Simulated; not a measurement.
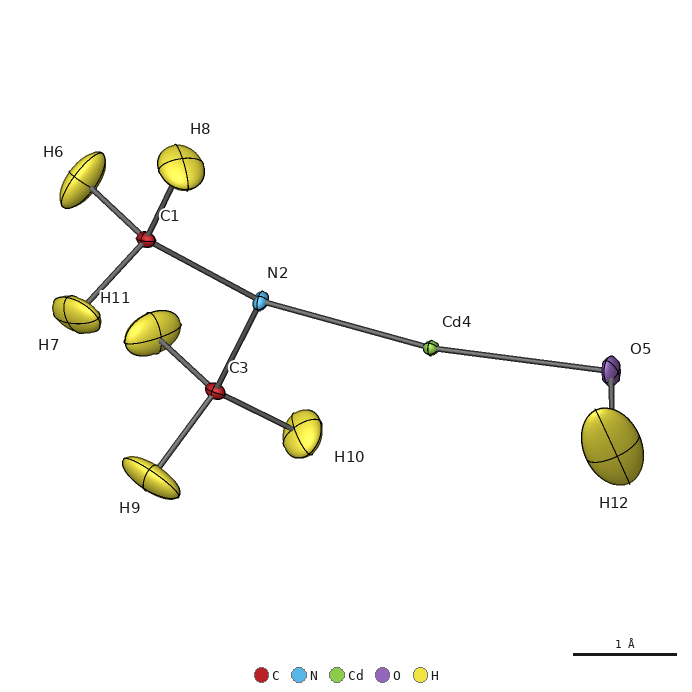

Displacement ellipsoids at the 50 % level, from the internal vibrations of the free molecule (harmonic, no overall translation or rotation; no half-axis is drawn under 0.075 Å). Vibrations computed with RKS PBE0-D4/def2-TZVP, core potentials on Cd. Temperature: 100 K.

Which atom moves most?

H12, with U_eq = 0.0587 Å².

Does H12 move more along its bond or across it?

Across it: the root-mean-square amplitude is 0.105 Å along the bond and up to 0.367 Å across, since bending and torsion are softer than stretching.

List U_eq and the three principal root-mean-square amplitudes for each kind of atom.

```csv
atom,U_eq (Å²),rms amplitudes (Å)
"C1, C3",0.0028,"0.039, 0.043, 0.070"
N2,0.0027,"0.038, 0.042, 0.069"
Cd4,0.00038,"0.012, 0.022, 0.023"
O5,0.0070,"0.041, 0.089, 0.107"
"H6, H11",0.0239,"0.093, 0.139, 0.209"
"H7, H9",0.0241,"0.082, 0.137, 0.216"
"H8, H10",0.0208,"0.085, 0.145, 0.185"
H12,0.0587,"0.092, 0.181, 0.367"
```

Time and hardware: a run of the PBE0-D4/def2-TZVP vibrational analysis behind this (12 atoms in its input) took 2.7 min of wall time on 4 threads of Arm Neoverse V2. The host was shared, so the time is rough. The program was a development build.
